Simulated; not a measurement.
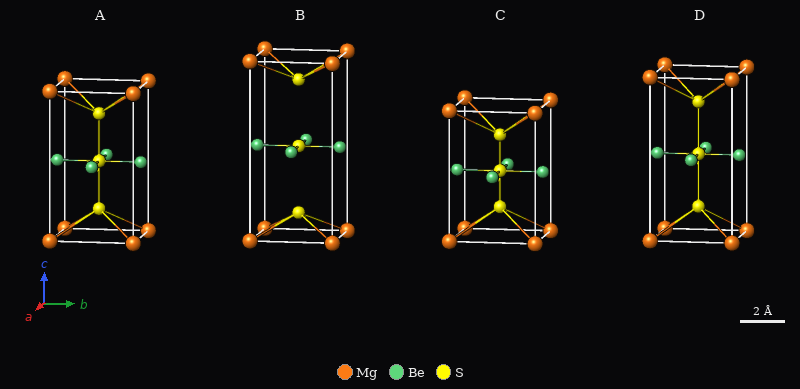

4 geometries from one relaxation of solid MgBe₂S₃ (a generated structure, set up in P4/mmm) (coarse preliminary run), in shuffled order. A ball-and-stick model of the cell of the calculation, seen slightly off an axis.

These are results of DFT PBE, scalar-relativistic, plane waves, PAW, not measurements. Settings: plane-wave cutoff 420 eV; k-point mesh 4 × 4 × 4; occupations gaussian; smearing width 0.1 eV; no spin polarisation; cell and atoms relaxed; force threshold 0.04 eV/Å; at most 70 steps.

Put them in the order of the run, from the start to the converged end.

Answer. C, A, D, B. They are steps 0, 3, 6, 15, at +1522 meV per atom, +208 meV per atom, +157 meV per atom relative to the last. The largest moves relative to the cell, 0.79 Å, are those of S atoms. Mg and Be stay in place. The volume changes by +27.2 %, with a = b 4.017 → 3.864 Å (−3.8 %), c 6.096 → 8.381 Å (+37.5 %). Some distances before and after: S–S 1.685 → 3.106 Å, S–S 2.726 → 2.170 Å, Mg–S 3.150 → 2.940 Å, Be–S 2.008 → 1.932 Å. Near contacts open: S–S (1.69 → 3.11 Å). The space group stays P4/mmm (No. 123). The energy falls by 1522 meV per atom in 13 accepted moves (15 points after the start). The largest force component goes from 19 to 0.011 eV/Å. The pressure goes from 33.72 to 0.06 GPa. At 2 points the geometry stayed and the basis and grid were re-selected for the new cell (energy shift of 11.9 meV per atom at most each time). Cost: 54 s on 1 thread of Arm Neoverse V1, with other jobs on the host, peak memory 0.37 GiB.

Limits of the set-up: the k-point mesh may be coarse for a cell with partly filled bands.
